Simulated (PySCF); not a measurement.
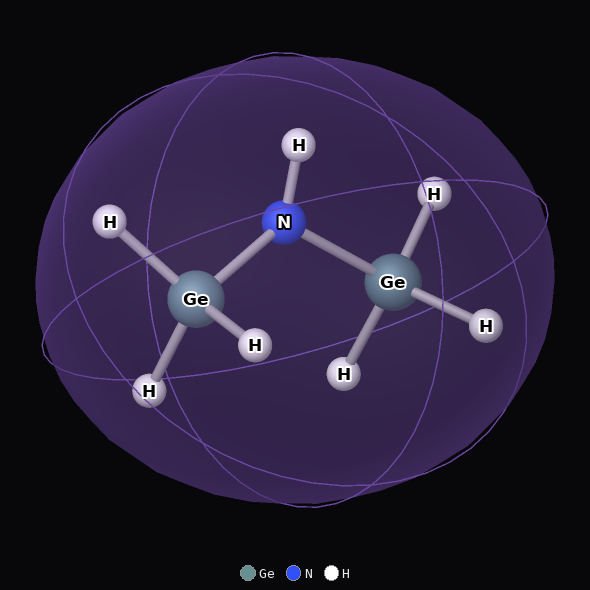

The ellipsoid shows the static dipole polarisability: its half-axes are proportional to the principal values. The computed structure is the end point of a GFN2-xTB optimisation. No frequency run is at hand to confirm it as a minimum. Level of theory: B3LYP/def2-SVPD (PySCF 2.14.0).

Give the principal values, the mean and the anisotropy.

Principal values 62.2, 64.0, 81.3 bohr³; mean 69.2 bohr³ (10.25 Å³); anisotropy 18.3 bohr³, so the longest axis is 1.31 times the shortest.

The geometry is semi-empirical. Around Ge such bond lengths and angles can be off by a tenth of an ångström or more and by several degrees, and values that hang on the shape move with them.

Cost: the TDDFT B3LYP/def2-SVPD run behind this (10 atoms in its input) needed 18 s on one thread (processor not recorded).
